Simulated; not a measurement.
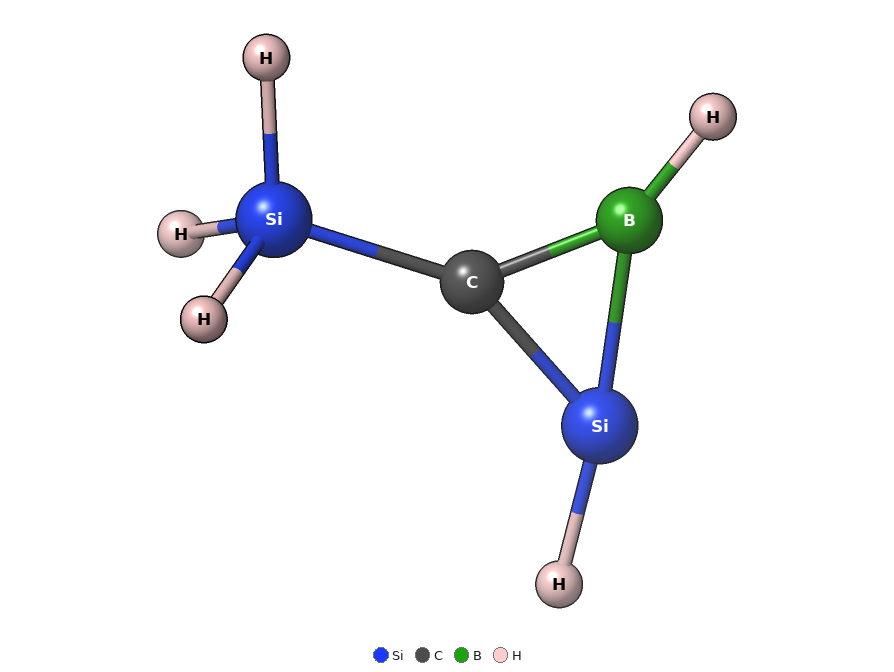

A ball-and-stick model of a molecule.

The computed structure is the end point of a PBE0-D4/def2-TZVP optimisation. No frequency run is at hand to confirm it as a minimum.

> Count the atoms of each element.

CH5BSi2, 9 atoms: 1 carbon, 5 hydrogen, 1 boron and 2 silicon.

> How many sets of symmetry-equivalent atoms are there?

8: 1 Si, 1 C, 1 B, 1 Si, 1 H, 1 H, 2 H, 1 H.

> How many bonds of each kind are drawn?

4 Si–H, 2 C–Si, 1 C–B, 1 B–Si, 1 B–H. Sticks follow a distance rule.

The parts below concern this one geometry. Atoms keep their numbers from picture to picture.

**Geometry**

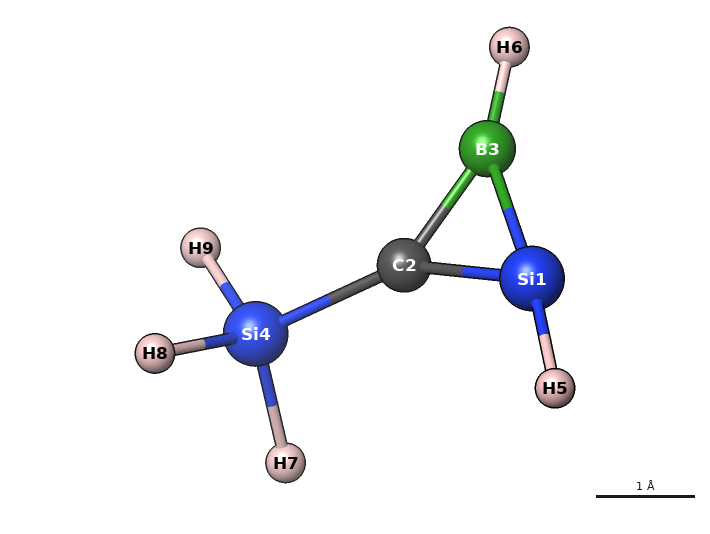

Atoms carry their numbers in the input. No frequency run is at hand to confirm it as a minimum.

List the bonds and their lengths.

```json
{"bond": "Si1–C2", "length (Å)": "1.752"}
{"bond": "Si1–B3", "length (Å)": "1.895"}
{"bond": "Si1–H5", "length (Å)": "1.490"}
{"bond": "C2–B3", "length (Å)": "1.475"}
{"bond": "C2–Si4", "length (Å)": "1.841"}
{"bond": "B3–H6", "length (Å)": "1.185"}
{"bond": "Si4–H7", "length (Å)": "1.488"}
{"bond": "Si4–H8", "length (Å)": "1.488"}
{"bond": "Si4–H9", "length (Å)": "1.487"}
```

**Electronic properties**

No frequency run is at hand to confirm it as a minimum. Method: RKS PBE0-D4/def2-TZVPP.

> Estimate the HOMO energy (Kohn–Sham orbital).

−6.97 eV.

> What is the dispersion correction?

−18.0 kJ/mol.

> Give the LUMO energy (Kohn–Sham orbital) at this level.

−1.91 eV.

**Dipole moment**

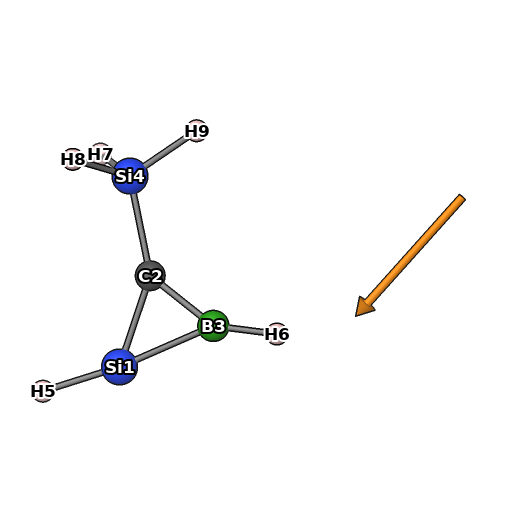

The arrow beside the molecule shows the direction of the dipole moment, from the negative to the positive end (its length means nothing). No frequency run is at hand to confirm it as a minimum. Method: RKS PBE0-D4/def2-TZVP.

> How large is the dipole moment?

1.65 D; it points from the side of H9 to the side of H5 (the outermost atoms at the two ends).

**Charges**

The questions are on Mulliken charges. No frequency run is at hand to confirm it as a minimum. Method: RKS PBE0-D4/def2-TZVP.

List the Mulliken charges.

| atom | value (e) |
| --- | --- |
| Si1 | 0.03 |
| C2 | −0.15 |
| B3 | −0.03 |
| Si4 | 0.14 |
| H5 | 0.03 |
| H6 | 0.06 |
| H7 | −0.03 |
| H8 | −0.03 |
| H9 | −0.03 |

Mulliken values depend strongly on the basis set and can even reverse the polarity of a bond.

Wall-clock times with 9 atoms in the input: PBE0-D4/def2-TZVPP, 4.1 s; PBE0-D4/def2-TZVP, 46 s. They ran on 2 threads of Arm Neoverse V1. Launch command: `dft run in.yaml --threads 2 --pin off --events-out ev --progress --plain --max-ram 4352MiB`. This isn't a like-for-like benchmark. The hosts were shared, so the times are rough. The program was a development build.
